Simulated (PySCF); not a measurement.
# C₆H₆F₃N: runs on many settings

Which settings matter for C₆H₆F₃N (`FC(F)(F)Cc1ccc[nH]1`), and how do bad ones show?

The runs use PySCF 2.14.0, with density-fitted response routines of our own; the level of theory stands in each step. All values are computed, except where a source is named. Atoms count from 0, in the outputs and in this text.

**1. Starting geometry**

16 atoms, charge 0, multiplicity 1; geometry from: GFN2-xTB.

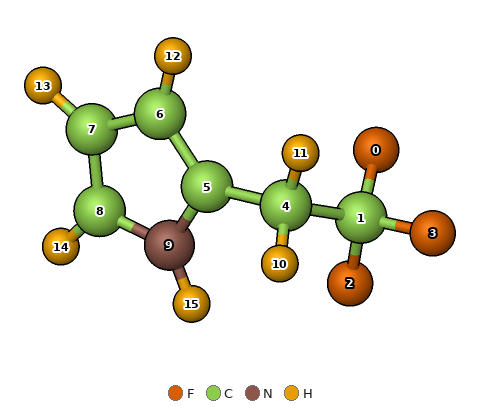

As it starts; fluorine orange, carbon green, nitrogen brown, hydrogen amber, atoms numbered.

**2. Ultraviolet spectrum: PBE0/def2-SVPD**

Job settings and geometry (Å):

```
{"job": {"kind": "uv", "xc": "PBE0", "basis": "def2-SVPD", "nstates": 1, "ntriplets": 0, "tda": true}, "charge": 0, "multiplicity": 1}
F     -2.073843     0.712257    -1.355401
C     -2.154139     0.485378    -0.040358
F     -1.861366     1.650003     0.568459
F     -3.446885     0.238308     0.230296
C     -1.250421    -0.644986     0.425137
C      0.180237    -0.367278     0.097763
C      1.018659    -0.985751    -0.793528
C      2.264409    -0.333473    -0.717474
C      2.143761     0.662284     0.211779
N      0.879768     0.633391     0.705572
H     -1.404544    -0.754919     1.502791
H     -1.575567    -1.557057    -0.076227
H      0.768020    -1.813703    -1.425703
H      3.141796    -0.574575    -1.282527
H      2.859773     1.380953     0.557331
H      0.502744     1.278111     1.380679
```

Level: TDA PBE0/def2-SVPD, vertical, gas phase, core orbitals frozen in the response.

Command:

```sh
$ OMP_NUM_THREADS=1 python probes_run.py task.json out
```

This one command runs all jobs of the session in turn.

The log of the run:

```text
coarse grid: 14560 points
cycle   1  E = -585.2951408394  dE =  1.882e+00  |g| = 8.935e-01  |ddm| = 8.085e+00
cycle   2  E = -585.1255781575  dE =  1.696e-01  |g| = 1.334e+00  |ddm| = 3.049e+00
cycle   3  E = -585.4499262175  dE = -3.243e-01  |g| = 1.158e-01  |ddm| = 2.001e+00
cycle   4  E = -585.4522165173  dE = -2.290e-03  |g| = 6.288e-02  |ddm| = 3.684e-01
cycle   5  E = -585.4531264238  dE = -9.099e-04  |g| = 1.740e-02  |ddm| = 1.552e-01
cycle   6  E = -585.4531951955  dE = -6.877e-05  |g| = 2.641e-03  |ddm| = 3.178e-02
cycle   7  E = -585.4531965321  dE = -1.337e-06  |g| = 8.202e-04  |ddm| = 7.116e-03
final grid: 145288 points
cycle   8  E = -585.5302448590  dE = -4.841e-05  |g| = 8.751e-03  |ddm| = 1.735e-01
cycle   9  E = -585.5302352920  dE =  9.567e-06  |g| = 1.144e-02  |ddm| = 3.623e-02
cycle  10  E = -585.5302618662  dE = -2.657e-05  |g| = 1.143e-03  |ddm| = 1.864e-02
cycle  11  E = -585.5302621442  dE = -2.780e-07  |g| = 3.620e-04  |ddm| = 2.542e-03
cycle  12  E = -585.5302621735  dE = -2.933e-08  |g| = 1.205e-04  |ddm| = 9.631e-04
cycle  13  E = -585.5302621766  dE = -3.128e-09  |g| = 3.192e-05  |ddm| = 2.958e-04
cycle  14  E = -585.5302621768  dE = -2.008e-10  |g| = 1.196e-05  |ddm| = 9.948e-05
converged SCF energy = -585.5302621768

Static polarisability (au): isotropic 77.332, principal 57.437 78.017 96.543

Singlet excitations
state   eV       nm        f      main configurations
  1   5.7511    215.6   0.01692   H->L 0.69, H->L+1 0.29
```

It took 52 s on 1 thread of Arm Neoverse V2, shared host; peak memory 1 GiB.

The orbitals next to the gap, with their largest atomic shares:

```csv
orbital,eV,atoms
HOMO−3,-11.11,"C6 20 %, C8 18 %, C7 16 %"
HOMO−2,-10.60,"C6 22 %, C7 21 %, C4 12 %"
HOMO−1,-7.36,"C6 27 %, N9 27 %, C7 25 %"
HOMO,-6.35,"C8 27 %, C5 25 %, C7 15 %"
LUMO,0.39,"C4 13 %, C8 11 %, H15 10 %"
LUMO+1,0.72,"C8 18 %, N9 13 %, C5 12 %"
LUMO+2,1.22,"H11 13 %, C8 12 %, H15 11 %"
```

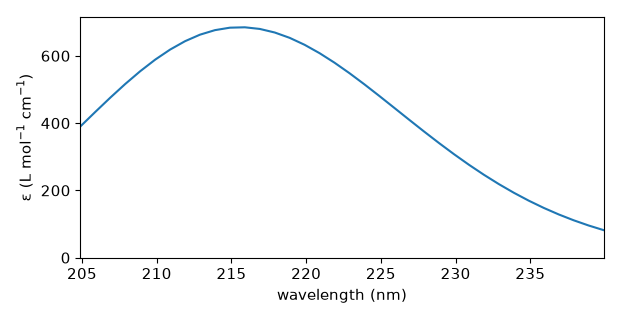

Absorption spectrum: each of the 1 states is a Gaussian band of 0.4 eV half-width at 1/e. Beyond the last state computed it falls off for lack of states.

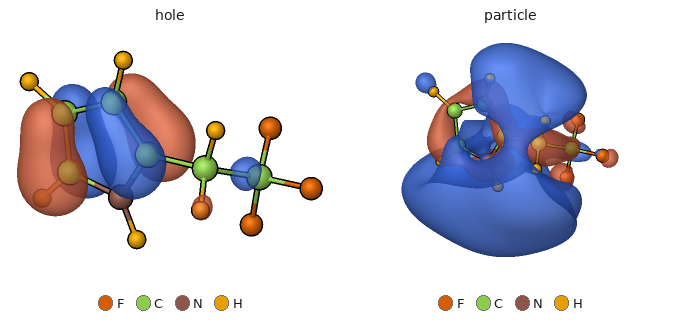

Leading natural transition orbitals of singlet state 1: the electron leaves the hole (left) for the particle orbital (right).

Ground-state properties from the same run:

```csv
property,computed
dipole moment (D),2.07
polarisability (Å³),11.46
HOMO–LUMO gap (eV),6.74
−ε(HOMO) (eV),6.35
```

The fields below are evaluated on a grid from the run's orbitals.

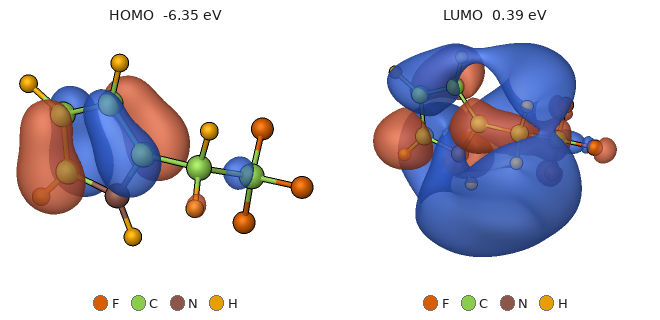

Frontier orbitals at PBE0/def2-SVPD; each surface holds 70 % of the orbital's density, blue and red mark the sign.

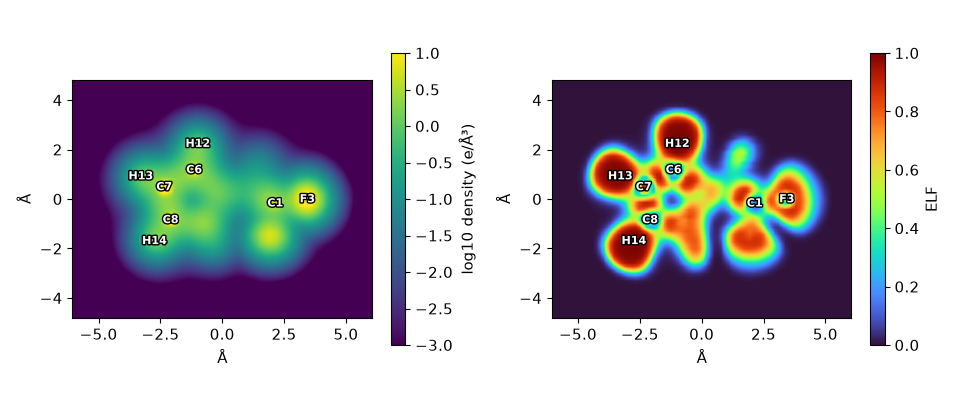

Density (left) and ELF (right) in a plane through or near 8 of the atoms.

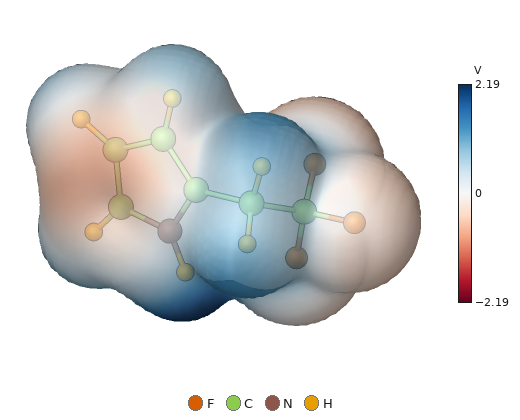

The potential that a unit positive charge feels on the 0.002 e/bohr³ surface, from -0.86 V near C7 to 2.19 V near H15.

**3. TDDFT and polarisability: X3LYP/pcSseg-1**

Settings changed since step 2:

```diff
@@ -1,2 +1,2 @@
-{"job": {"kind": "uv", "xc": "PBE0", "basis": "def2-SVPD", "nstates": 1, "ntriplets": 0, "tda": true}, "charge": 0, "multiplicity": 1}
+{"job": {"kind": "uv", "xc": "X3LYP", "basis": "pcSseg-1", "nstates": 12, "ntriplets": 2, "tda": true, "grid": 3, "scf": {"aux": "def2-qzvpp-jkfit"}}, "charge": 0, "multiplicity": 1}
 F     -2.073843     0.712257    -1.355401
```

With the program's defaults for keys left out, this is: TDA X3LYP/pcSseg-1, vertical, gas phase, core orbitals frozen in the response.

The log of the run:

```text
final grid: 200248 points
cycle   1  E = -586.0903469408  dE =  1.924e+00  |g| = 9.992e-01  |ddm| = 3.764e+00
cycle   2  E = -585.8575405769  dE =  2.328e-01  |g| = 1.568e+00  |ddm| = 1.637e+00
cycle   3  E = -586.2694504226  dE = -4.119e-01  |g| = 1.281e-01  |ddm| = 1.032e+00
cycle   4  E = -586.2720866586  dE = -2.636e-03  |g| = 7.320e-02  |ddm| = 1.638e-01
cycle   5  E = -586.2732676165  dE = -1.181e-03  |g| = 2.186e-02  |ddm| = 7.550e-02
cycle   6  E = -586.2733752858  dE = -1.077e-04  |g| = 3.278e-03  |ddm| = 1.884e-02
cycle   7  E = -586.2733772411  dE = -1.955e-06  |g| = 1.071e-03  |ddm| = 3.153e-03
cycle   8  E = -586.2733774791  dE = -2.380e-07  |g| = 3.258e-04  |ddm| = 1.100e-03
cycle   9  E = -586.2733775027  dE = -2.357e-08  |g| = 1.074e-04  |ddm| = 3.742e-04
cycle  10  E = -586.2733775051  dE = -2.447e-09  |g| = 2.243e-05  |ddm| = 1.090e-04
cycle  11  E = -586.2733775052  dE = -6.548e-11  |g| = 1.587e-05  |ddm| = 2.584e-05
converged SCF energy = -586.2733775052

Static polarisability (au): isotropic 66.579, principal 42.656 70.258 86.824

Singlet excitations
state   eV       nm        f      main configurations
  1   5.9340    208.9   0.02805   H->L+1 0.65, H->L 0.34
  2   6.5586    189.0   0.14986   H->L 0.34, H->L+2 0.31, H->L+1 0.19
  3   6.7154    184.6   0.04955   H-1->L 0.57, H->L+3 0.20, H->L 0.08
  4   6.9217    179.1   0.06741   H->L+2 0.47, H-1->L+1 0.17, H->L 0.11
  5   7.0264    176.5   0.00235   H-1->L+1 0.68, H->L+3 0.22, H->L+2 0.08
  6   7.2218    171.7   0.04334   H->L+4 0.73
  7   7.5894    163.4   0.01584   H->L+5 0.91
  8   7.7949    159.1   0.01503   H-1->L+2 0.65, H->L+6 0.18
  9   7.9051    156.8   0.00555   H->L+6 0.80, H-1->L+2 0.17
 10   8.0405    154.2   0.03935   H-1->L+4 0.71, H-1->L+3 0.10
 11   8.4009    147.6   0.00239   H->L+7 0.91
 12   8.5054    145.8   0.13125   H-1->L+5 0.71, H->L+3 0.09

Triplet excitations (Tamm-Dancoff, eV): 4.3653 5.4617
```

Wall time 42 s (1 thread of Arm Neoverse V2, shared host); peak memory 1.1 GiB.

In short: HOMO -6.12 eV, LUMO 0.52 eV; lowest singlet 5.93 eV.

**4. Spin-spin couplings: B3LYP/cc-pVDZ**

Settings changed since step 3:

```diff
@@ -1,2 +1,2 @@
-{"job": {"kind": "uv", "xc": "X3LYP", "basis": "pcSseg-1", "nstates": 12, "ntriplets": 2, "tda": true, "grid": 3, "scf": {"aux": "def2-qzvpp-jkfit"}}, "charge": 0, "multiplicity": 1}
+{"job": {"kind": "j", "xc": "B3LYP", "basis": "cc-pVDZ", "grid": 4, "scf": {"guess": "vsap"}}, "charge": 0, "multiplicity": 1}
 F     -2.073843     0.712257    -1.355401
```

Level: B3LYP/cc-pVDZ indirect spin-spin coupling, non-relativistic, gas phase.

The log of the run:

```text
final grid: 380280 points
cycle   1  E = -581.4841666711  dE =  3.606e+00  |g| = 4.063e+00  |ddm| = 2.368e+01
cycle   2  E = -556.7825538379  dE =  2.470e+01  |g| = 9.759e+00  |ddm| = 2.874e+01
cycle   3  E = -585.4809090832  dE = -2.870e+01  |g| = 2.224e+00  |ddm| = 1.693e+01
cycle   4  E = -586.3290874663  dE = -8.482e-01  |g| = 1.133e+00  |ddm| = 4.469e+00
cycle   5  E = -586.5480194379  dE = -2.189e-01  |g| = 2.791e-01  |ddm| = 1.522e+00
cycle   6  E = -586.5595575705  dE = -1.154e-02  |g| = 1.303e-01  |ddm| = 5.240e-01
cycle   7  E = -586.5621702756  dE = -2.613e-03  |g| = 6.549e-02  |ddm| = 2.542e-01
cycle   8  E = -586.5632651869  dE = -1.095e-03  |g| = 8.357e-03  |ddm| = 1.022e-01
cycle   9  E = -586.5632773157  dE = -1.213e-05  |g| = 4.539e-03  |ddm| = 1.885e-02
cycle  10  E = -586.5632822119  dE = -4.896e-06  |g| = 8.477e-04  |ddm| = 7.935e-03
cycle  11  E = -586.5632823527  dE = -1.409e-07  |g| = 2.648e-04  |ddm| = 1.544e-03
cycle  12  E = -586.5632823678  dE = -1.514e-08  |g| = 6.140e-05  |ddm| = 4.368e-04
cycle  13  E = -586.5632823687  dE = -8.849e-10  |g| = 2.535e-05  |ddm| = 1.347e-04
converged SCF energy = -586.5632823687

Indirect spin-spin couplings (Hz)
  i      j    bonds     total        FC       PSO       DSO        SD
  0 F    1 C    1   -256.993  -234.603   -30.715     1.553     6.772
  0 F    2 F    2    127.464   104.693   -20.204     0.004    42.971
  0 F    3 F    2    117.344    97.587   -23.036    -0.136    42.929
  0 F    4 C    2     29.180    31.683    -3.414     0.107     0.804
  0 F    5 C    3     -0.718    -0.488    -0.581     0.271     0.080
  0 F    6 C    4      0.151     0.277    -0.180     0.104    -0.050
  0 F   10 H    3     14.992    16.429     0.490    -1.935     0.008
  0 F   11 H    3     -0.188    -0.488     0.394     0.240    -0.334
  0 F   12 H    5     -0.152    -0.016    -0.356     0.253    -0.032
  0 F   13 H    6     -0.223    -0.003     0.301    -0.512    -0.009
  0 F   14 H    6     -0.262    -0.077     0.495    -0.659    -0.021
  1 C    2 F    1   -251.458  -234.710   -26.075     1.567     7.761
  1 C    3 F    1   -256.416  -237.795   -27.763     1.515     7.627
  1 C   10 H    2     -2.912    -3.115    -0.225     0.429         -
  1 C   11 H    2     -2.691    -2.890    -0.215     0.415         -
  1 C   12 H    4     -0.801    -0.839     0.036     0.002         -
  1 C   13 H    5      0.171     0.223     0.134    -0.186         -
  1 C   14 H    5     -0.740    -0.701     0.130    -0.169         -
  2 F    3 F    2    130.743   102.899   -15.973    -0.067    43.885
  2 F    4 C    2     27.744    30.204    -3.377     0.125     0.793
  2 F    5 C    3     -0.955    -0.797    -0.278     0.216    -0.096
  2 F    6 C    4      0.280    -0.050     0.356    -0.165     0.139
  2 F    7 C    5      0.382     0.525     0.079    -0.155    -0.067
  2 F    9 N    4     -1.727    -1.986     0.344    -0.131     0.046
  2 F   10 H    3      1.208     0.861     0.380     0.356    -0.388
  2 F   11 H    3     19.084    20.523     0.468    -1.914     0.008
  2 F   12 H    5     -0.187     0.058     0.771    -0.944    -0.072
  2 F   13 H    6     -0.255     0.016     0.556    -0.827     0.000
  2 F   15 H    5      0.791     0.550    -2.165     2.250     0.156
  3 F    4 C    2     37.310    40.697    -4.085     0.098     0.600
  3 F    5 C    3     12.046    11.916    -0.000    -0.206     0.336
  3 F    6 C    4      1.004     1.107     0.282    -0.215    -0.170
  3 F    7 C    5      0.243     0.347     0.165    -0.242    -0.027
  3 F    8 C    5      0.733     0.916     0.111    -0.263    -0.031
  3 F    9 N    4     -0.510    -0.580    -0.007     0.087    -0.011
  3 F   10 H    3     -1.184    -0.929    -0.079     0.313    -0.488
  3 F   11 H    3      0.114     0.362    -0.066     0.292    -0.474
  3 F   12 H    5     -0.295    -0.116     0.548    -0.636    -0.092
  3 F   14 H    6     -0.474    -0.103     0.613    -0.948    -0.037
  4 C   10 H    1    149.147   147.476     0.472     1.199         -
  4 C   11 H    1    150.004   148.411     0.405     1.188         -
  4 C   12 H    3      1.256     1.254    -0.056     0.057         -
  4 C   13 H    4      0.257     0.365     0.203    -0.311         -
  4 C   14 H    4      0.535     0.647     0.215    -0.327         -
  4 C   15 H    3      0.673     0.647    -0.094     0.121         -
  5 C   10 H    2     -5.735    -5.816    -0.092     0.173         -
  5 C   11 H    2     -1.940    -1.939    -0.207     0.206         -
  5 C   12 H    2      6.268     7.495    -1.000    -0.227         -
  5 C   13 H    3      5.501     5.792     0.210    -0.500         -
  5 C   14 H    3      4.464     4.771     0.250    -0.557         -
  5 C   15 H    2      4.332     5.392    -0.625    -0.434         -
  6 C   10 H    3      2.947     3.075     0.148    -0.276         -
  6 C   11 H    3      2.134     2.262    -0.319     0.192         -
  6 C   12 H    1    159.761   158.489     0.226     1.046         -
  6 C   13 H    2      2.829     3.822    -0.627    -0.366         -
  6 C   14 H    3      4.947     5.312     0.216    -0.581         -
  6 C   15 H    3      4.150     4.523     0.335    -0.709         -
  7 C   10 H    4     -0.880    -0.739     0.148    -0.288         -
  7 C   11 H    4     -0.347    -0.241     0.129    -0.235         -
  7 C   12 H    2      2.804     3.791    -0.623    -0.364         -
  7 C   13 H    1    159.165   157.923     0.285     0.957         -
  7 C   14 H    2      4.485     5.723    -0.757    -0.481         -
  7 C   15 H    3      5.679     6.058     0.347    -0.726         -
  8 C   10 H    4      0.824     0.940     0.148    -0.264         -
  8 C   11 H    4      0.202     0.373     0.173    -0.345         -
  8 C   12 H    3      5.435     5.766     0.236    -0.567         -
  8 C   13 H    2      6.208     7.505    -0.891    -0.406         -
  8 C   14 H    1    166.261   165.049     0.174     1.039         -
  8 C   15 H    2      5.179     6.314    -0.531    -0.604         -
  9 N   10 H    3     -0.786    -0.795     0.069    -0.060         -
  9 N   11 H    3     -2.448    -2.539    -0.057     0.148         -
  9 N   12 H    3     -2.798    -2.923    -0.095     0.220         -
  9 N   13 H    3     -3.181    -3.317    -0.093     0.228         -
  9 N   14 H    2     -3.842    -4.369     0.405     0.122         -
  9 N   15 H    1    -92.023   -89.615    -1.888    -0.520         -
 10 H   11 H    2    -11.786   -11.675     1.403    -1.514         -
 10 H   12 H    4     -1.137    -0.825     0.759    -1.071         -
 10 H   14 H    5     -0.925    -0.616     0.720    -1.028         -
 10 H   15 H    4      0.222    -0.173    -0.699     1.094         -
 11 H   12 H    4      0.366    -0.118    -0.938     1.422         -
 11 H   14 H    5     -0.207     0.265     0.965    -1.437         -
 11 H   15 H    4     -0.734    -0.209     1.183    -1.708         -
 12 H   13 H    3      1.938     2.285     0.535    -0.883         -
 12 H   14 H    4      0.201     1.000     1.391    -2.189         -
 12 H   15 H    4      1.133     1.977     1.655    -2.499         -
 13 H   14 H    3      1.505     1.992     0.630    -1.117         -
 13 H   15 H    4      1.098     1.922     1.641    -2.465         -
 14 H   15 H    3      1.653     1.938     0.473    -0.758         -
```

It took 94 s on 1 thread of Arm Neoverse V2, shared host; peak memory 0.93 GiB.

This basis has no tight s functions, so the Fermi-contact terms are rough.

Couplings of 1 Hz or more over one to four bonds, nine at most for each number, with means over like pairs (isotopes 13C, 19F, 1H, 15N):

```csv
pair,bonds,J (Hz),Fermi contact (Hz),dihedral (°)
F0–C1,1,-255.0,-235.7,–
C8–H14,1,166.3,165.0,–
C6–H12,1,159.8,158.5,–
C7–H13,1,159.2,157.9,–
C4–H10,1,149.6,147.9,–
N9–H15,1,-92.0,-89.6,–
F0–F2,2,125.2,101.7,–
F0–C4,2,31.4,34.2,–
H10–H11,2,-11.8,-11.7,–
C5–H12,2,6.3,7.5,–
C8–H13,2,6.2,7.5,–
C8–H15,2,5.2,6.3,–
C7–H14,2,4.5,5.7,–
C5–H15,2,4.3,5.4,–
N9–H14,2,-3.8,-4.4,–
C7–H15,3,5.7,6.1,-178
F0–H10,3,5.7,6.1,–
C5–H13,3,5.5,5.8,180
C8–H12,3,5.4,5.8,180
C6–H14,3,4.9,5.3,-180
C5–H14,3,4.5,4.8,180
C6–H15,3,4.2,4.5,177
F0–C5,3,3.5,3.5,–
N9–H13,3,-3.2,-3.3,-180
H12–H15,4,1.1,2.0,–
H13–H15,4,1.1,1.9,–
```

Means hide unlike values in this fixed geometry: F0–H10 from -1.2 to 19.1 Hz; F0–C5 from -1.0 to 12.0 Hz. They hold only if the pairs exchange fast.

The spin-dipole term was solved for some atoms only; pairs without it lack that part.

The response was solved for the nuclei of F, H alone, so couplings that need other nuclei can be missing.

Quadrupole couplings from the field gradients of the same density:

```csv
atom,isotope,eQq/h (MHz),η
N9,14N,-3.080,0.18
```

(Part 1 of 2 ends here.)
